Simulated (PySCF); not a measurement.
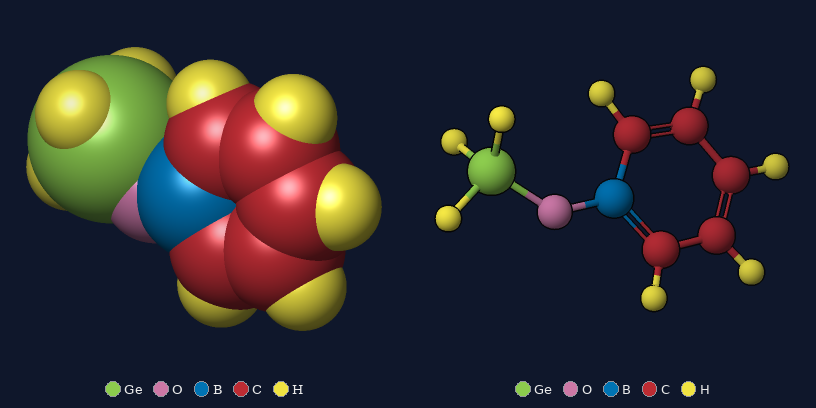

Both panels show the same species.

Charge −1, singlet. The geometry was computed by an optimisation with GFN2-xTB. No frequency run is at hand to confirm it as a minimum.

Describe the molecule.

It has 16 atoms: 5 carbon, 8 hydrogen, 1 boron, 1 germanium and 1 oxygen (C₅H₈BGeO⁻). SMILES: `[GeH3][O][b-]1ccccc1`. The point group is Cs. Coordination: 1 Ge tetrahedral; 1 O bent; 1 B trigonal planar; 5 C trigonal planar.

More results for the same structure follow; atom numbers are the same in all pictures, views and colours differ.

Shape

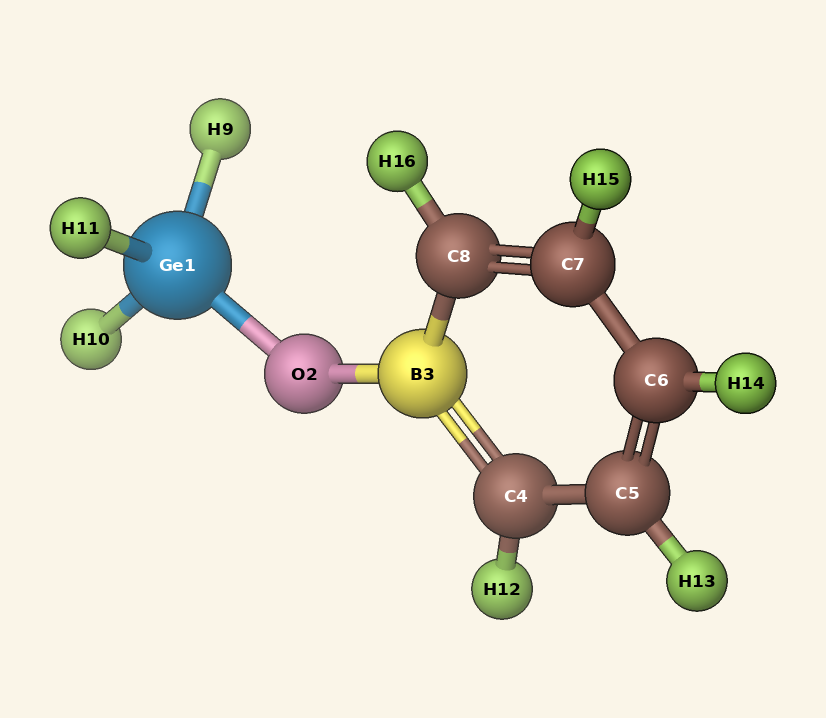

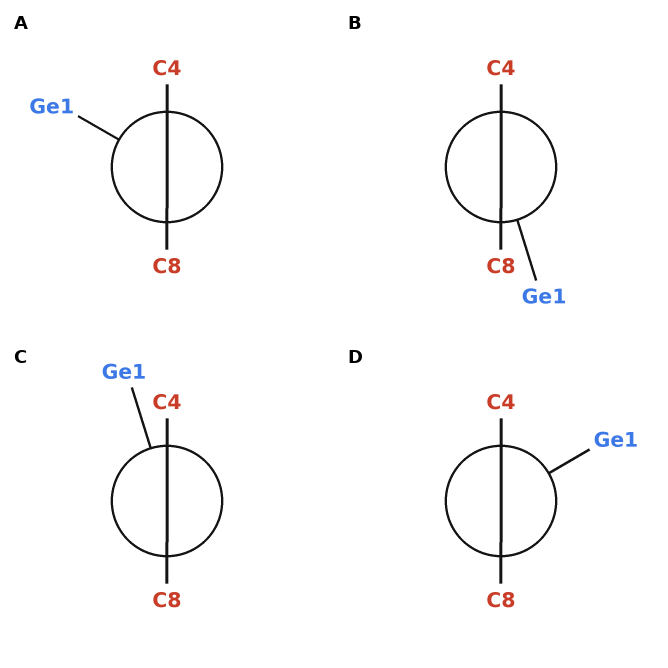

Atoms fade into the background with distance from the viewer. Bonds that would overlap in a projection are set slightly apart. No frequency run is at hand to confirm it as a minimum.

Which Newman projection shows the view along B3–O2, with B3 in front?

Answer. B. The torsion angle C4–B3–O2–Ge1 is 180°, antiperiplanar (anti).

NMR shielding

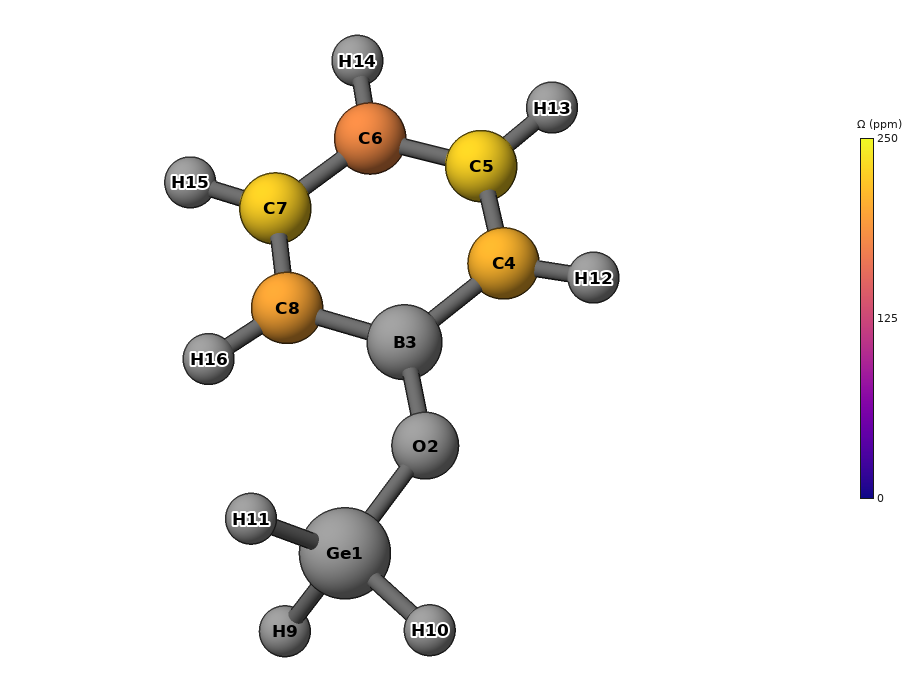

The C atoms are coloured by the span of their shielding tensor. No frequency run is at hand to confirm it as a minimum. Level of theory: GIAO PBE0/pcSseg-1 NMR shielding, non-relativistic, gas phase (PySCF 2.14.0). Principal shieldings σ11 ≤ σ22 ≤ σ33, span Ω = σ33 − σ11, skew κ = 3(σiso − σ22)/Ω.

Give the shielding tensors of the C atoms.

```
atom    σ11   σ22    σ33  σiso      Ω      κ
  C4  −38.6  70.9  171.2  67.8  209.8  −0.04
  C5  −66.9  54.2  161.5  49.6  228.4  −0.06
  C6  −19.3  96.4  161.4  79.5  180.7  −0.28
  C7  −64.3  54.6  162.2  50.8  226.4  −0.05
  C8  −29.4  80.3  170.7  73.9  200.1  −0.10
```

Shieldings and span in ppm.

Quadrupole coupling

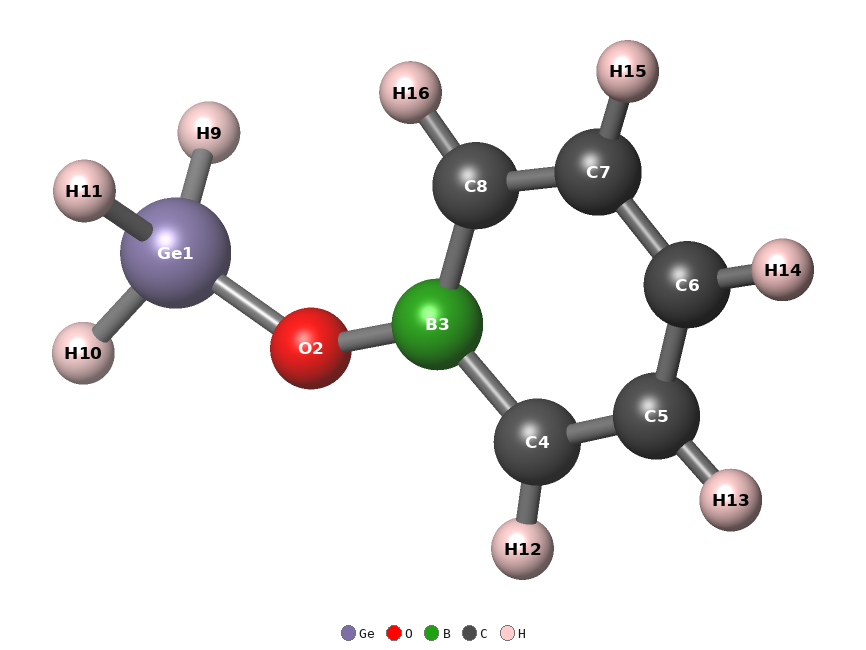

No frequency run is at hand to confirm it as a minimum. Electric field gradients from the ground-state density, PBE0/pcSseg-1 (PySCF 2.14.0), non-relativistic apart from any core potentials.

Give the largest field-gradient component, the quadrupole coupling constant and the asymmetry for 73Ge at Ge1 (Q = −196 mb), 17O at O2 (Q = −25.6 mb), 11B at B3 (Q = 40.59 mb).

```
atom  V_zz (a.u.)  e²qQ/h (MHz)     η
 Ge1        0.169         −7.78  0.44
  O2        1.285         −7.73  0.10
  B3       −0.294         −2.80  0.69
```

Bond orders

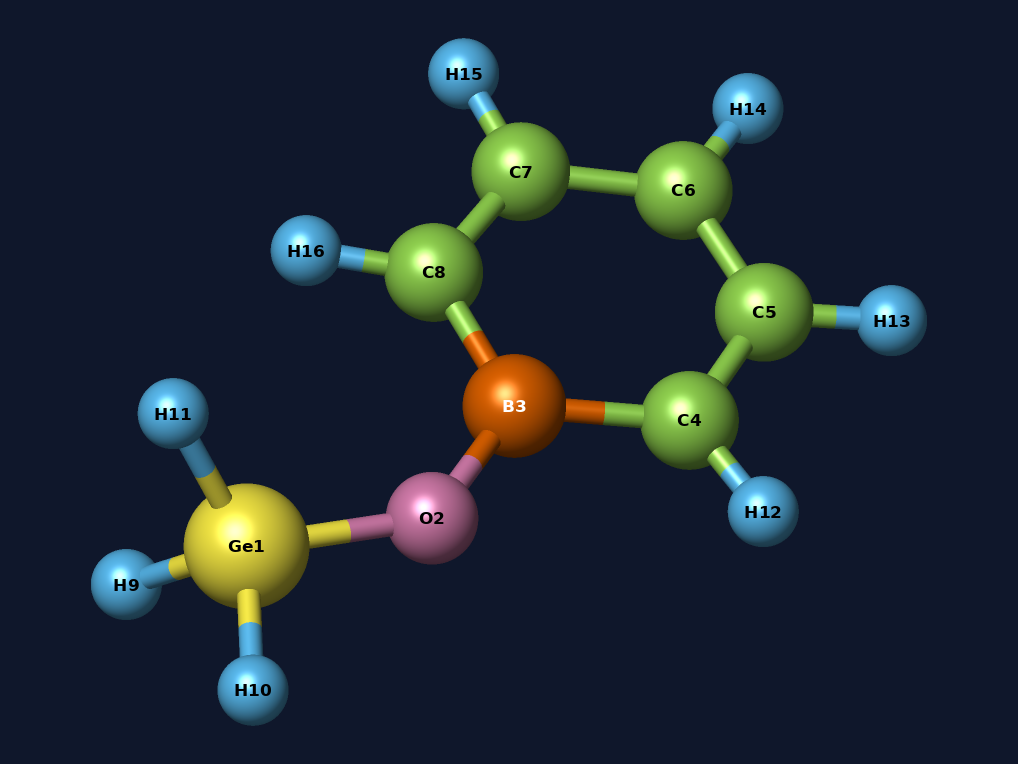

Every bond is drawn as one stick. No frequency run is at hand to confirm it as a minimum. Computed with PBE0/pcSseg-1 (PySCF 2.14.0).

List the Mayer bond orders of Ge1–O2, O2–B3, B3–C4, B3–C8, C4–C5, C5–C6, C6–C7, C7–C8 (bonds between heavy atoms, one of each equivalent set).

| bond | Mayer order | length (Å) |
| --- | --- | --- |
| Ge1–O2 | 0.99 | 1.664 |
| O2–B3 | 0.85 | 1.456 |
| B3–C4 | 1.18 | 1.500 |
| B3–C8 | 1.18 | 1.497 |
| C4–C5 | 1.55 | 1.380 |
| C5–C6 | 1.41 | 1.391 |
| C6–C7 | 1.43 | 1.391 |
| C7–C8 | 1.54 | 1.379 |

Charges

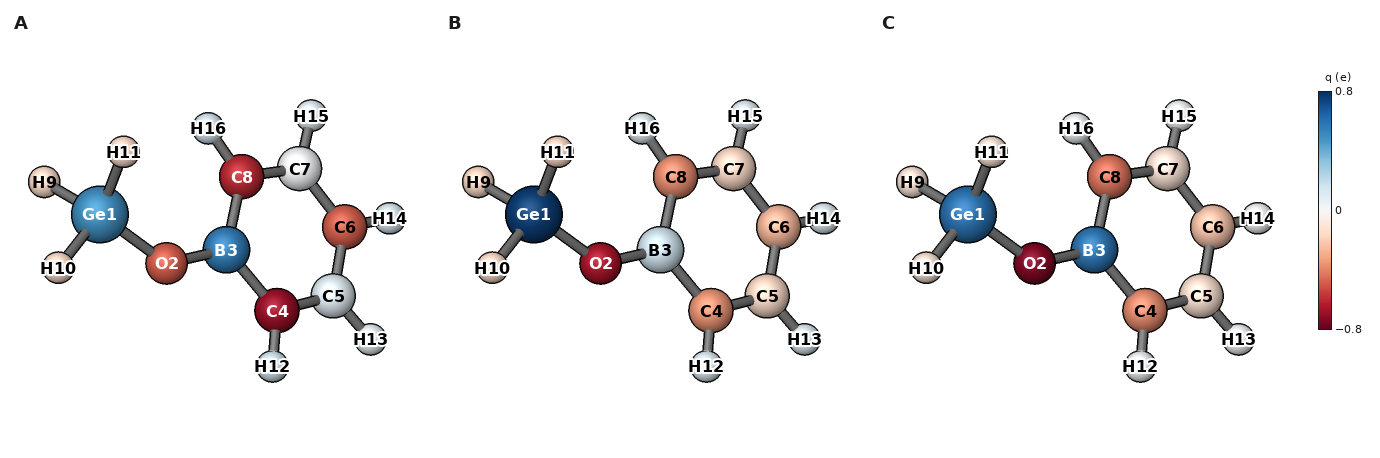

Atomic charges of one calculation by 3 schemes, on one colour scale. No frequency run is at hand to confirm it as a minimum. Method: PBE0/pcSseg-1 (PySCF 2.14.0).

The schemes are ESP-fitted, IAO, Mulliken. Which panel shows which?

Answer. A ESP-fitted, B IAO, C Mulliken.

List the charges (e), one line for each set of equivalent atoms.

| atom | ESP-fitted | IAO | Mulliken |
| --- | --- | --- | --- |
| Ge1 | 0.49 | 0.76 | 0.59 |
| O2 | −0.49 | −0.65 | −0.74 |
| B3 | 0.55 | 0.15 | 0.58 |
| C4 | −0.68 | −0.35 | −0.37 |
| C5 | 0.09 | −0.15 | −0.12 |
| C6 | −0.48 | −0.26 | −0.22 |
| C7 | 0.01 | −0.15 | −0.11 |
| C8 | −0.60 | −0.38 | −0.43 |
| H9, H11 | −0.14 | −0.15 | −0.10 |
| H10 | −0.15 | −0.14 | −0.10 |
| H12 | 0.15 | 0.10 | 0.03 |
| H13 | 0.05 | 0.10 | 0.02 |
| H14 | 0.12 | 0.10 | 0.02 |
| H15 | 0.07 | 0.10 | 0.02 |
| H16 | 0.14 | 0.09 | 0.03 |

Mulliken values depend strongly on the basis set and can even reverse the polarity of a bond. The geometry is semi-empirical. Around B, Ge such bond lengths and angles can be off by a tenth of an ångström or more and by several degrees, and values that hang on the shape move with them.

Time and hardware: the PBE0/pcSseg-1 NMR shielding run behind this (16 atoms in its input) took 54 s on one thread (processor not recorded).
